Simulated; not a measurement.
Molecular dynamics, with input and output: CH$_{8}$AlCl$_{2}$NSi (part 2 of 2)

Continued. System: CH$_{8}$AlCl$_{2}$NSi. Method: UKS BLYP/6-31G*. The geometry comes from this level: PBE0-D4/def2-TZVP.

Geometry of the input (Å):
```
C  0.4305  1.3343  -1.3675
Al -0.4360  -0.4046  -1.2553
Cl 0.7355  -2.1189  -1.7692
Cl -2.4769  -0.5182  -1.8796
N  -0.7026  -0.8449  0.7106
Si 0.5183  -0.1625  1.8349
H  1.4271  1.3458  -0.9157
H  0.5595  1.6089  -2.4191
H  -0.1638  2.1272  -0.9034
H  -1.6517  -0.5583  0.9418
H  -0.6980  -1.8637  0.7182
H  1.8436  -0.4708  1.2631
H  0.3532  -0.7918  3.1671
H  0.2486  1.2881  1.9030
```

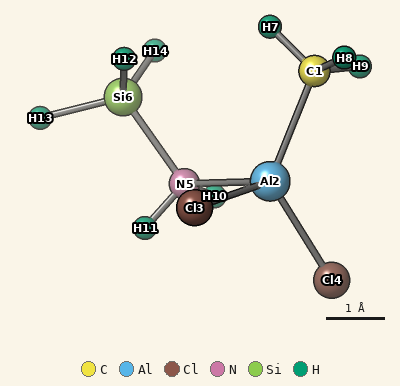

Figure 1. The geometry at step 29 of the log (ball-and-stick view, seen at a tilt; atoms are numbered from 1 in the order of the input).

### Trajectory as extended XYZ, continued
```
14
Properties=species:S:1:pos:R:3:forces:R:3 step=4 time_fs=4.0 energy=-42178.38355 temperature=430.9
C     0.4164    1.3081   -1.3686    0.7242   0.3776  -1.4193
Al   -0.4213   -0.3914   -1.2738   -0.8037   0.1266   0.3212
Cl    0.7243   -2.1047   -1.7612    0.5094  -0.7260  -0.2261
Cl   -2.4709   -0.5302   -1.8779   -0.5936  -0.0523  -0.2929
N    -0.7285   -0.8215    0.7124   -1.6633   0.5205   0.0385
Si    0.5325   -0.1698    1.8482   -0.0993  -0.4279  -1.1369
H     1.3683    1.2539   -0.7972    0.0884   0.2787  -0.6134
H     0.5677    1.4880   -2.5102    0.2323   0.0986   1.7096
H    -0.1659    2.1295   -0.9522   -0.2754   0.3479  -0.0165
H    -1.7415   -0.5145    1.0043    1.9882  -0.8889  -0.6910
H    -0.6978   -1.8399    0.5197   -0.2544   0.0603   0.7204
H     1.8529   -0.4075    1.2896    0.5491  -0.1552  -0.3218
H     0.3867   -0.8969    3.0472   -0.1204  -0.6539   1.6703
H     0.2691    1.2345    1.9270   -0.2815   1.0939   0.2579
14
Properties=species:S:1:pos:R:3:forces:R:3 step=7 time_fs=7.0 energy=-42178.26695 temperature=356.9
C     0.4112    1.2912   -1.3798    0.0646   1.3695   1.3173
Al   -0.4129   -0.3811   -1.2867   -1.4063  -0.1593   0.5584
Cl    0.7172   -2.0961   -1.7559    0.6213  -0.8626  -0.2575
Cl   -2.4680   -0.5393   -1.8774   -0.5720  -0.0634  -0.3236
N    -0.7574   -0.7979    0.7135    3.4269  -2.6614  -1.7509
Si    0.5429   -0.1767    1.8550   -0.1696  -0.6085   0.1615
H     1.3390    1.2106   -0.7600   -0.0528   0.4033  -0.7008
H     0.5969    1.4076   -2.4368    0.6553   0.6120  -0.6253
H    -0.1960    2.1674   -0.9864    0.5064  -0.7612  -0.4814
H    -1.6525   -0.5548    0.9968   -2.7333   0.5407   0.6816
H    -0.7198   -1.8652    0.4353   -0.1922   1.9459   1.3343
H     1.9078   -0.3742    1.2815   -0.2013  -0.0664  -0.0627
H     0.4020   -1.0281    3.1008    0.1104   0.5152  -0.0968
H     0.2602    1.2877    1.9679   -0.0575  -0.2037   0.2460
14
Properties=species:S:1:pos:R:3:forces:R:3 step=11 time_fs=11.0 energy=-42178.17029 temperature=296.3
C     0.4051    1.2827   -1.3821    0.7987   0.7311  -0.5868
Al   -0.4088   -0.3682   -1.3012   -1.7314  -0.5244   0.5119
Cl    0.7102   -2.0878   -1.7498    0.6878  -0.9128  -0.2441
Cl   -2.4665   -0.5516   -1.8780   -0.5980  -0.0488  -0.3532
N    -0.7722   -0.7835    0.7026   -0.7993   3.0311   1.0659
Si    0.5560   -0.1886    1.8649   -0.3324  -0.4052   0.8075
H     1.3083    1.2050   -0.7852    0.6413   0.3613   0.2816
H     0.7219    1.3789   -2.4272    0.1883   0.4548  -0.2339
H    -0.1838    2.1408   -1.0843   -0.2464   0.4973   0.1072
H    -1.7731   -0.5651    1.0415    1.6402  -0.1324  -0.6414
H    -0.7687   -1.7290    0.4775    0.1205  -3.0407   0.0988
H     1.9488   -0.3386    1.2644   -0.6813  -0.0423   0.1200
H     0.4368   -1.1306    3.1545    0.1700   1.1216  -1.0293
H     0.2430    1.3226    2.0529    0.1420  -1.0907   0.0958
14
Properties=species:S:1:pos:R:3:forces:R:3 step=14 time_fs=14.0 energy=-42178.35970 temperature=414.1
C     0.4067    1.2835   -1.3847    2.4174   0.9100  -2.2555
Al   -0.4121   -0.3604   -1.3100   -1.6634  -0.8003   0.5761
Cl    0.7069   -2.0843   -1.7460    0.7082  -0.9186  -0.2517
Cl   -2.4670   -0.5610   -1.8795   -0.6412  -0.0131  -0.3817
N    -0.7823   -0.7614    0.6975   -0.9271  -0.6785   0.6430
Si    0.5647   -0.1991    1.8750   -0.7373  -0.3135   0.2476
H     1.3345    1.2382   -0.7912    0.0019   0.3624   0.2772
H     0.8416    1.4063   -2.4670   -0.7844   0.0463   1.4055
H    -0.1860    2.1495   -1.1566   -0.3447   0.7787   0.2528
H    -1.7948   -0.5671    1.0413    1.8279   0.0681  -0.6415
H    -0.7968   -1.8028    0.5496    0.2255   0.5491   0.4694
H     1.9180   -0.3166    1.2608   -0.1935  -0.1027  -0.1080
H     0.4792   -1.1031    3.1028    0.0650   0.4883  -0.3360
H     0.2418    1.2512    2.1284    0.0457  -0.3762   0.1028
14
Properties=species:S:1:pos:R:3:forces:R:3 step=18 time_fs=18.0 energy=-42178.29272 temperature=380.2
C     0.4333    1.2979   -1.4092    0.9565   2.2405   0.4828
Al   -0.4246   -0.3539   -1.3189   -1.1028  -0.6530   0.6748
Cl    0.7052   -2.0829   -1.7417    0.6610  -0.8400  -0.2456
Cl   -2.4702   -0.5737   -1.8829   -0.7136   0.0357  -0.3981
N    -0.7962   -0.7399    0.6955    3.6592  -2.9851  -0.2369
Si    0.5725   -0.2144    1.8883   -1.0554   0.1975  -1.7175
H     1.3579    1.3278   -0.7665   -0.7043   0.1422   0.1190
H     0.9098    1.4511   -2.3728   -0.0624   0.0876  -0.8737
H    -0.2090    2.2240   -1.2266    0.6848  -0.8948   0.0124
H    -1.6962   -0.5370    0.9940   -2.6899   1.1216   0.8668
H    -0.8053   -1.8317    0.6919    0.1385   1.8015  -0.1162
H     1.8632   -0.3011    1.2354    0.5296  -0.1158  -0.4419
H     0.5422   -1.0312    3.0242   -0.0765  -1.2557   1.6092
H     0.2410    1.1317    2.2469   -0.2247   1.1179   0.2650
14
Properties=species:S:1:pos:R:3:forces:R:3 step=21 time_fs=21.0 energy=-42178.48262 temperature=501.3
C     0.4629    1.3258   -1.4268    0.0391   0.9007   0.9327
Al   -0.4383   -0.3515   -1.3232   -0.3855  -0.1977   0.5757
Cl    0.7057   -2.0844   -1.7393    0.5659  -0.7301  -0.2034
Cl   -2.4746   -0.5831   -1.8866   -0.7828   0.0630  -0.3972
N    -0.7879   -0.7408    0.6939   -0.7407   3.1835   1.2712
Si    0.5748   -0.2254    1.8935   -0.6688   0.3909  -0.4531
H     1.3149    1.4118   -0.7334   -0.0453  -0.0584   0.3753
H     0.9448    1.4918   -2.3574    0.4746   0.0600  -1.6088
H    -0.1734    2.2147   -1.2750   -0.1064  -0.0283   0.1410
H    -1.7849   -0.4297    1.0106    1.8883  -0.3334  -0.6001
H    -0.7983   -1.7067    0.7971   -0.2706  -3.0462  -0.1329
H     1.8639   -0.3007    1.1779    0.0709  -0.0250  -0.0880
H     0.5836   -1.0734    3.0900   -0.0612  -0.5027   0.2659
H     0.2230    1.1296    2.3581    0.0226   0.3236  -0.0782
14
Properties=species:S:1:pos:R:3:forces:R:3 step=25 time_fs=25.0 energy=-42178.41345 temperature=459.0
C     0.5060    1.3720   -1.4452    0.7006   0.0789  -1.2748
Al   -0.4582   -0.3491   -1.3260    0.5740   0.2320   0.4066
Cl    0.7086   -2.0890   -1.7367    0.4085  -0.5369  -0.1703
Cl   -2.4835   -0.5954   -1.8930   -0.8202   0.0969  -0.3562
N    -0.7808   -0.7227    0.7037    0.6055  -1.6494   1.3584
Si    0.5750   -0.2383    1.8991    0.0178   0.3697   1.1776
H     1.2557    1.5153   -0.6468    0.2548  -0.2164  -0.1855
H     1.0234    1.5428   -2.4751   -0.5916  -0.3914   1.4772
H    -0.1566    2.2189   -1.3228   -0.6393   0.5823  -0.0346
H    -1.7009   -0.3254    0.9706    0.1793  -0.2135   0.0230
H    -0.8260   -1.7934    0.9065   -0.3904   1.7417  -0.8877
H     1.8655   -0.3025    1.0973   -0.5133   0.0629   0.4545
H     0.6295   -1.1815    3.1921   -0.1163   0.6290  -1.3753
H     0.2066    1.1541    2.4883    0.3307  -0.7858  -0.6128
14
Properties=species:S:1:pos:R:3:forces:R:3 step=29 time_fs=29.0 energy=-42178.56028 temperature=550.1
C     0.5542    1.4210   -1.4746   -2.0765   0.4960   1.5270
Al   -0.4749   -0.3454   -1.3265    1.2780   0.5653   0.3430
Cl    0.7133   -2.0960   -1.7349    0.2346  -0.3345  -0.1255
Cl   -2.4960   -0.6074   -1.9010   -0.7668   0.1101  -0.2830
N    -0.7646   -0.7166    0.7265    0.9302  -0.2567   0.4383
Si    0.5750   -0.2494    1.9102    0.1176  -0.0556   0.6510
H     1.2283    1.5873   -0.5901    0.0189  -0.2409  -0.8068
H     1.0406    1.5455   -2.4316    0.5765   0.0313  -0.3923
H    -0.2078    2.2811   -1.3764    0.7502  -0.8519  -0.2753
H    -1.6239   -0.2235    0.9399   -0.7660   0.0805   0.2999
H    -0.9116   -1.7289    0.9015   -0.3585   0.2390  -0.4805
H     1.8036   -0.2953    1.0763    0.0781   0.1062   0.2425
H     0.6584   -1.2111    3.1100   -0.1190   0.2391  -0.7434
H     0.2341    1.0800    2.5343    0.1029  -0.1277  -0.3949
14
Properties=species:S:1:pos:R:3:forces:R:3 step=32 time_fs=32.0 energy=-42178.35902 temperature=434.8
C     0.5759    1.4614   -1.4876   -2.4779  -0.9028   1.2675
Al   -0.4829   -0.3407   -1.3255    1.5934   0.6920   0.3075
Cl    0.7175   -2.1022   -1.7339    0.1026  -0.1812  -0.0815
Cl   -2.5076   -0.6161   -1.9079   -0.6491   0.1212  -0.2074
N    -0.7435   -0.7149    0.7467   -1.7888   3.9353   0.1076
Si    0.5754   -0.2577    1.9210    0.0030  -0.1355  -1.0194
H     1.2147    1.6184   -0.6172    0.5016  -0.0497   0.0719
H     1.0946    1.5437   -2.4092    0.8492   0.0568  -1.0848
H    -0.1905    2.2628   -1.4418    0.1591   0.0603  -0.1562
H    -1.6625   -0.1309    0.9536    1.8543  -1.3128  -0.3140
H    -1.0185   -1.6495    0.8454   -0.6406  -2.3797   0.0930
H     1.7592   -0.2795    1.0866    0.7348   0.1474  -0.1741
H     0.6688   -1.2106    2.9729    0.0164  -1.0947   0.9838
H     0.2667    1.0073    2.5288   -0.2582   1.0433   0.2063
14
Properties=species:S:1:pos:R:3:forces:R:3 step=36 time_fs=36.0 energy=-42178.28944 temperature=393.8
C     0.5830    1.5033   -1.4962    0.2853  -1.9028  -1.2876
Al   -0.4857   -0.3309   -1.3228    1.7167   0.6439   0.1556
Cl    0.7235   -2.1112   -1.7329   -0.0600   0.0501  -0.0280
Cl   -2.5255   -0.6272   -1.9178   -0.3356   0.1621  -0.0523
N    -0.7325   -0.6886    0.7738   -0.7964  -3.0146  -1.2216
Si    0.5765   -0.2696    1.9309    0.7707  -0.3777  -0.4338
H     1.2572    1.6555   -0.6431   -0.0084   0.0980   0.1109
H     1.2357    1.5438   -2.4594   -1.0325  -0.1666   1.3203
H    -0.1671    2.2718   -1.5494   -0.3769   0.9357  -0.0102
H    -1.5311   -0.1380    0.9448   -1.7916   1.3573   0.4849
H    -1.1866   -1.7105    0.7763    1.5662   2.1588   0.1832
H     1.7871   -0.2385    1.0839    0.2396   0.1338   0.1333
H     0.6850   -1.3447    2.9094    0.0071  -0.3645   0.5518
H     0.2786    1.0336    2.5450   -0.1842   0.2865   0.0934
14
Properties=species:S:1:pos:R:3:forces:R:3 step=39 time_fs=39.0 energy=-42178.36178 temperature=434.8
C     0.5875    1.5201   -1.5113   -0.8331  -0.4707   0.1489
Al   -0.4814   -0.3210   -1.3201    1.5166   0.6463   0.0099
Cl    0.7279   -2.1179   -1.7322   -0.1552   0.2192   0.0345
Cl   -2.5401   -0.6352   -1.9255   -0.0237   0.2029   0.0640
N    -0.7333   -0.6825    0.7871   -1.1341   0.8383  -1.1237
Si    0.5797   -0.2797    1.9364    1.2921  -0.6802   0.7502
H     1.2957    1.6919   -0.6479   -0.8164   0.0453  -0.3662
H     1.2632    1.5290   -2.3967   -0.4743  -0.1619   0.0605
H    -0.1783    2.3586   -1.6308    0.9892  -0.6009   0.2905
H    -1.5294   -0.0643    0.9692   -0.3095   0.2973   0.1184
H    -1.1869   -1.5970    0.7399    0.4065  -0.6107   0.3530
H     1.8385   -0.1944    1.0909   -0.3846   0.0233   0.4847
H     0.6985   -1.4945    2.9279   -0.1052   1.1104  -0.5481
H     0.2676    1.0928    2.5693    0.0318  -0.8587  -0.2765
14
Properties=species:S:1:pos:R:3:forces:R:3 step=43 time_fs=43.0 energy=-42178.35972 temperature=441.2
C     0.5821    1.5364   -1.5278   -1.3922  -0.8988   0.6948
Al   -0.4683   -0.3046   -1.3164    0.9532   0.5453  -0.0480
Cl    0.7332   -2.1260   -1.7311   -0.2296   0.4154   0.1065
Cl   -2.5595   -0.6451   -1.9355    0.3899   0.2613   0.1732
N    -0.7436   -0.6600    0.7952   -1.9940   2.2387  -0.7314
Si    0.5899   -0.2964    1.9471    0.9145  -0.6673   0.6803
H     1.2520    1.7471   -0.6856   -0.1807   0.0377   0.5115
H     1.2689    1.4844   -2.3440    0.5179  -0.2796  -1.2357
H    -0.0812    2.4066   -1.7035    0.0742  -0.1632   0.1436
H    -1.5494    0.0440    1.0099    1.1863  -1.4925  -0.3886
H    -1.1727   -1.5865    0.7325    0.0552  -0.3117   0.4055
H     1.8607   -0.1337    1.1600   -0.2280  -0.0943   0.2270
H     0.7032   -1.5523    2.8859   -0.0859   1.1644  -0.4693
H     0.2561    1.0634    2.5692    0.0191  -0.7553  -0.0694
14
Properties=species:S:1:pos:R:3:forces:R:3 step=46 time_fs=46.0 energy=-42178.27080 temperature=397.5
C     0.5674    1.5413   -1.5348    0.9011  -2.0413  -0.9984
Al   -0.4546   -0.2902   -1.3138    0.4089   0.3423  -0.0581
Cl    0.7366   -2.1310   -1.7300   -0.2583   0.5546   0.1503
Cl   -2.5732   -0.6518   -1.9425    0.6653   0.3058   0.2312
N    -0.7622   -0.6251    0.7958    0.9615  -3.5511  -1.5263
Si    0.6009   -0.3114    1.9574    0.1576  -0.1920  -0.6482
H     1.1913    1.7912   -0.6769    0.2640  -0.1451   0.5177
H     1.3100    1.4267   -2.4089   -0.8730  -0.0227   0.9136
H     0.0096    2.4231   -1.7438   -1.0685   0.8971  -0.3258
H    -1.4729    0.0070    1.0109   -2.3025   1.3107   0.5348
H    -1.1789   -1.6624    0.7626    0.9545   2.5871   0.3147
H     1.8541   -0.0959    1.2367    0.4057  -0.0693  -0.2846
H     0.6983   -1.4850    2.8099    0.0377  -0.3793   0.6348
H     0.2485    0.9674    2.5618   -0.2541   0.4033   0.5444
14
Properties=species:S:1:pos:R:3:forces:R:3 step=50 time_fs=50.0 energy=-42178.30710 temperature=425.2
C     0.5547    1.5302   -1.5531   -0.3074   0.5549   0.1909
Al   -0.4346   -0.2692   -1.3106   -0.3928  -0.0168  -0.1075
Cl    0.7401   -2.1355   -1.7279   -0.2691   0.7111   0.2183
Cl   -2.5889   -0.6596   -1.9511    0.9528   0.3602   0.2931
N    -0.7813   -0.6009    0.7842    0.5472   4.1470  -0.1504
Si    0.6164   -0.3315    1.9676   -0.3003   0.9336  -1.2328
H     1.1314    1.8242   -0.6222   -0.1584  -0.5004  -0.7147
H     1.2677    1.3480   -2.3904    0.0208   0.0927   0.4107
H     0.0231    2.5073   -1.8269    0.0313  -1.2995   0.1882
H    -1.5855    0.0580    1.0587    1.0392  -1.1619  -0.4523
H    -1.0970   -1.5107    0.8388   -1.2993  -3.0086   0.0691
H     1.8958   -0.0546    1.3027    0.2369  -0.1158  -0.3174
H     0.6977   -1.4673    2.8048    0.0670  -1.2469   1.0074
H     0.2046    0.8949    2.6260   -0.1680   0.5505   0.5973
```

### Results in brief

| quantity | value |
| --- | --- |
| outcome | finished |
| mean temperature over the second half | 429 K |
| trajectory | 50 steps, 50 fs |
| ensemble | nvt_nose_hoover |
| temperature in the input | 700 K |
| time step | 1 fs |
| potential energy (last step) | −42178.3075 eV |
| SCF solution under orbital rotations (last step) | stable |
| largest force (length of the vector) (last step) | 4.186 eV/Å |
| dipole moment (last step) | 7.01 D |
| wall time | 2.2 min (CPU time 8.5 min) |
| peak memory | 0.24 GiB |

### Notes

So short a trajectory is not equilibrated. The mean temperature stays far from the 700 K of the thermostat over the second half: the run isn't equilibrated.

Hardware: 4 threads of Arm Neoverse V2. The host was shared with other jobs. The program was a development build.
